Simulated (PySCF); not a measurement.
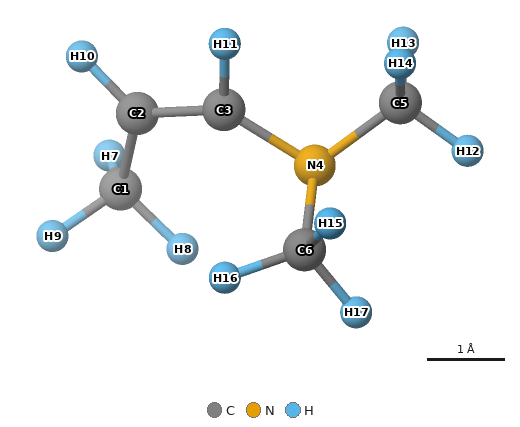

Figure 1. The structure (ball-and-stick view, seen at a tilt; atoms are numbered from 1 in the order of the input). Bond lengths as drawn: C–C 1.37 to 1.50 Å, C–H 1.04 to 1.15 Å and C–N 1.40 to 1.43 Å.

**C₅H₁₁N: NMR shielding calculation**

The run: NMR shielding calculation of C₅H₁₁N. Method and program: GIAO PBE0/pcSseg-1 NMR shielding, non-relativistic, gas phase (PySCF 2.14.0).

The geometry comes from this level: GFN2-xTB, MD frame at 250 fs, 300 K. It belongs to a series of runs on one base structure; here: MD frame at 250 fs, 300 K. Figures and captions count atoms from 1; the log counts them from 0 in places.

The input
```
{"job": {"kind": "nmr", "xc": "PBE0", "basis": "pcSseg-1", "pop": false}, "charge": 0, "multiplicity": 1}
C      1.972300     0.025500    -0.533800
C      1.198600    -0.497000     0.646500
C     -0.155500    -0.368300     0.796000
N     -1.078700     0.132400    -0.135800
C     -2.289200    -0.613200    -0.061000
C     -1.268600     1.497100     0.255200
H      2.503500    -0.727600    -1.113300
H      1.309200     0.679400    -1.164800
H      2.734900     0.748300    -0.214400
H      1.779100    -1.113600     1.249400
H     -0.543800    -0.910100     1.672100
H     -2.933600    -0.187600    -0.838500
H     -2.061900    -1.613200    -0.385200
H     -2.776400    -0.719000     0.956400
H     -2.058500     1.529700     1.085700
H     -0.317200     1.940800     0.595500
H     -1.648200     2.061200    -0.627400
```

The first line tells a small driver script what to run in PySCF; the rest is the geometry in Å.

Command:
```bash
OMP_NUM_THREADS=1 python <driver script> task.json out
```

Log
```
coarse grid: 13312 points
cycle   1  E = -251.4297024373  dE =  5.580e-01  |g| = 3.641e-01  |ddm| = 3.453e+00
cycle   2  E = -251.4251235106  dE =  4.579e-03  |g| = 3.967e-01  |ddm| = 7.482e-01
cycle   3  E = -251.4657563131  dE = -4.063e-02  |g| = 7.000e-02  |ddm| = 4.033e-01
cycle   4  E = -251.4666277675  dE = -8.715e-04  |g| = 3.741e-02  |ddm| = 8.024e-02
cycle   5  E = -251.4669650717  dE = -3.373e-04  |g| = 8.496e-03  |ddm| = 3.568e-02
cycle   6  E = -251.4669784820  dE = -1.341e-05  |g| = 3.464e-03  |ddm| = 9.838e-03
cycle   7  E = -251.4669808811  dE = -2.399e-06  |g| = 3.227e-04  |ddm| = 2.834e-03
final grid: 126128 points
cycle   8  E = -251.5015655018  dE = -3.483e-05  |g| = 7.584e-03  |ddm| = 2.780e-02
cycle   9  E = -251.5015624726  dE =  3.029e-06  |g| = 8.393e-03  |ddm| = 1.422e-02
cycle  10  E = -251.5015807601  dE = -1.829e-05  |g| = 7.421e-04  |ddm| = 7.771e-03
cycle  11  E = -251.5015808634  dE = -1.034e-07  |g| = 2.804e-04  |ddm| = 8.717e-04
cycle  12  E = -251.5015808792  dE = -1.573e-08  |g| = 9.094e-05  |ddm| = 2.672e-04
cycle  13  E = -251.5015808810  dE = -1.897e-09  |g| = 2.953e-05  |ddm| = 9.203e-05
cycle  14  E = -251.5015808813  dE = -2.041e-10  |g| = 3.058e-06  |ddm| = 2.627e-05
```

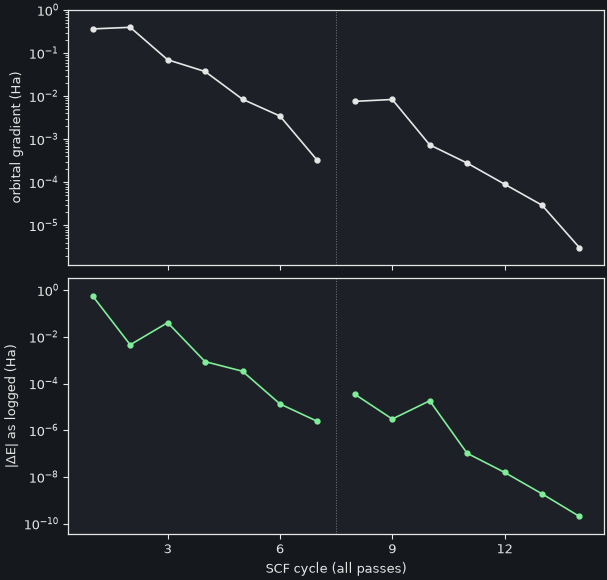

Figure 2. Convergence of the self-consistent field: orbital gradient and size of the energy change against the SCF cycle. The dotted line marks the change from a coarse to the final integration grid. The first 7 cycles use a coarse grid, the final grid takes over at cycle 8, and the field converges after 14 cycles in all.

```
converged SCF energy = -251.5015808813

GIAO shielding tensors (ppm)
atom      isotropic    diamagn.    paramagn.     s11        s22        s33       span
  0 C      169.390     249.054     -79.664    150.181    170.025    187.964     37.784
  1 C       56.511     254.774    -198.263    -60.289     70.383    159.437    219.726
  2 C       24.735     256.429    -231.694    -89.859     57.396    106.667    196.526
  3 N      218.188     322.348    -104.160    180.875    229.310    244.380     63.505
  4 C      138.874     247.742    -108.869    104.187    130.612    181.822     77.635
  5 C      129.774     247.575    -117.801     98.170    115.015    176.137     77.967
  6 H       30.085      29.371       0.714     26.234     27.022     37.001     10.767
  7 H       28.374      31.384      -3.010     23.740     29.867     31.516      7.775
  8 H       30.161      29.133       1.028     26.555     27.417     36.512      9.958
  9 H       26.428      33.401      -6.973     24.415     25.036     29.833      5.418
 10 H       25.642      33.211      -7.570     23.273     24.276     29.377      6.104
 11 H       28.997      29.403      -0.406     24.336     26.940     35.714     11.377
 12 H       29.518      31.097      -1.579     24.737     27.660     36.157     11.420
 13 H       29.214      28.817       0.397     26.365     26.944     34.334      7.969
 14 H       28.597      28.781      -0.183     25.615     26.381     33.796      8.182
 15 H       28.592      30.405      -1.813     24.190     27.869     33.717      9.527
 16 H       27.926      29.449      -1.523     24.236     25.351     34.190      9.954
```

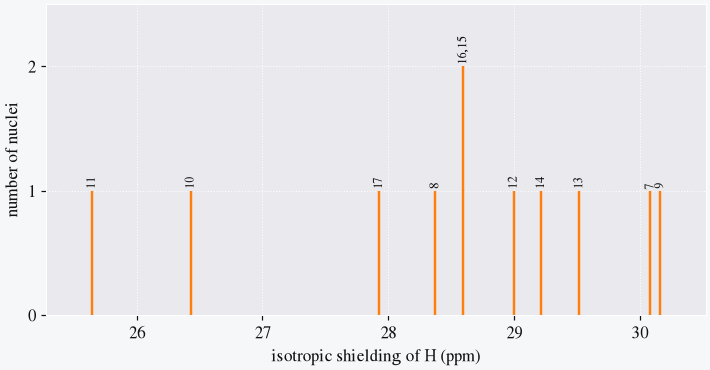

Figure 3. Isotropic shieldings of the hydrogen nuclei in this fixed geometry, labelled by atom number; shielding grows to the right, so chemical shift grows to the left. The least shielded is H11 (25.6 ppm), the most shielded H9 (30.2 ppm).

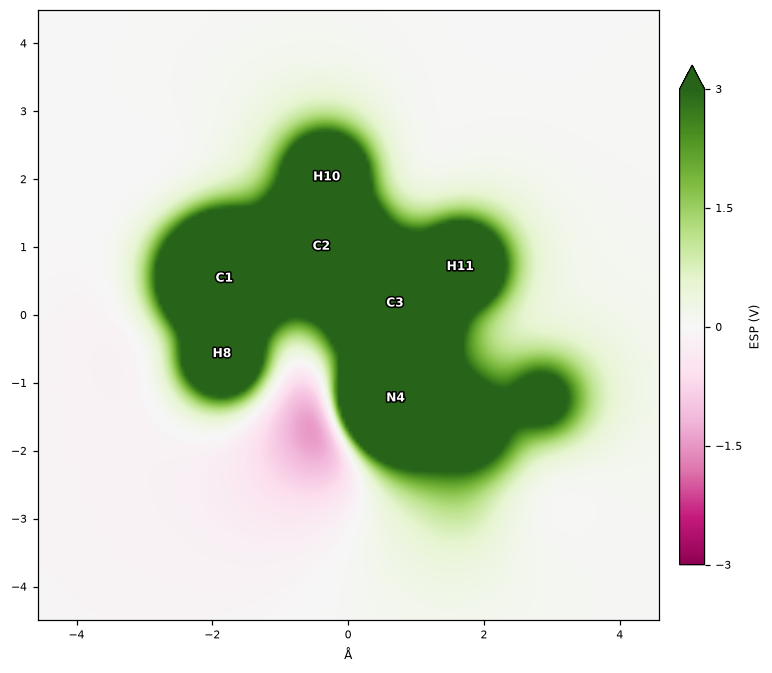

Figure 4. Molecular electrostatic potential on the plane of atoms C1, C2 and C3.

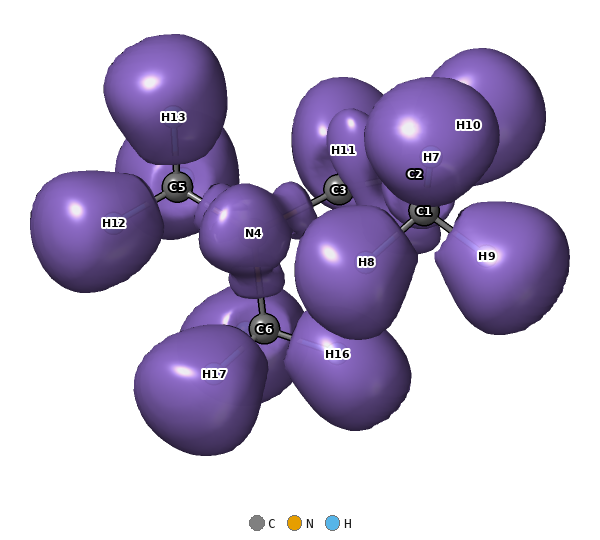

Figure 5. Isosurface of the electron localisation function at 0.75 (purple), seen at an oblique angle. Only the valence region is drawn (cores and ρ < 0.01 e/Å³ removed). Values along the shortest contacts: C–C (1.37 Å): the ELF peaks at about 0.95 between the atoms (a shared electron pair). C–N (1.40 Å): the ELF peaks at about 0.95 between the atoms (localised, shared-pair bonding).

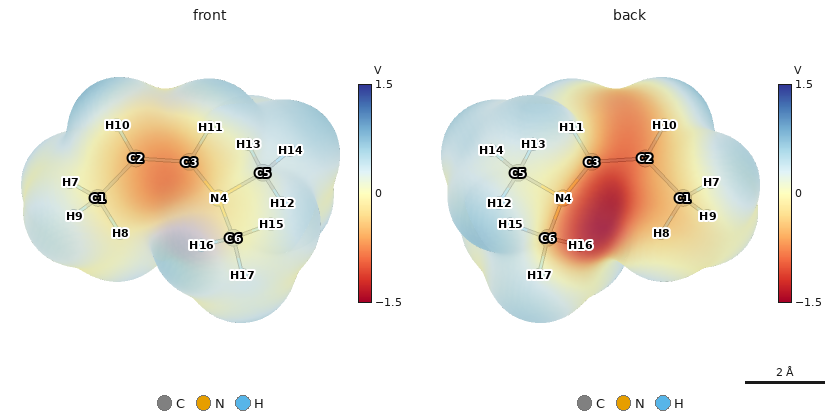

Figure 6. The molecular electrostatic potential painted on the density surface at 0.002 e/bohr³, seen at a tilt and from behind; red is negative and blue positive.

Results in brief

```csv
quantity,value
outcome,converged
total energy,−251.501581 hartree
HOMO,−6.19 eV
LUMO,0.41 eV
dipole moment,0.51 D
"isotropic shielding, C",24.7 to 169.4 ppm
"isotropic shielding, N",218.2 ppm
"isotropic shielding, H",25.6 to 30.2 ppm
hardware,"1 CPU thread, shared host"
wall time,67 s
peak memory,0.69 GiB
```

Hardware used: one thread of Intel Xeon at 2.5 GHz. The machine was shared with other jobs.
